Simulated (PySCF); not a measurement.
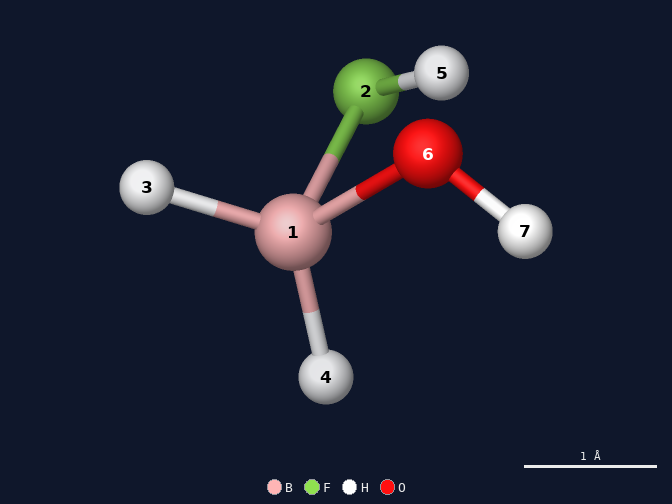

The view is orthographic, and the bar gives the scale. The computed structure is the end point of a PBE0-D4/def2-TZVP saddle-point search.

Give an XYZ file in the frame of the picture: x to the right, y up, z towards the viewer, origin at the mean of the atomic positions.

```xyz
7
BFH4O
B   -0.52  -0.30  -0.07
F    0.04   0.77  -1.21
H   -1.63   0.04   0.18
H   -0.27  -1.41  -0.46
H    0.61   0.91  -0.29
O    0.51   0.30   0.85
H    1.25  -0.30   1.00
```

Timing: the calculation behind this (7 atoms in its input) took 76 s of wall time on 4 threads of Intel Xeon at 2.5 GHz. The host was shared with other jobs.
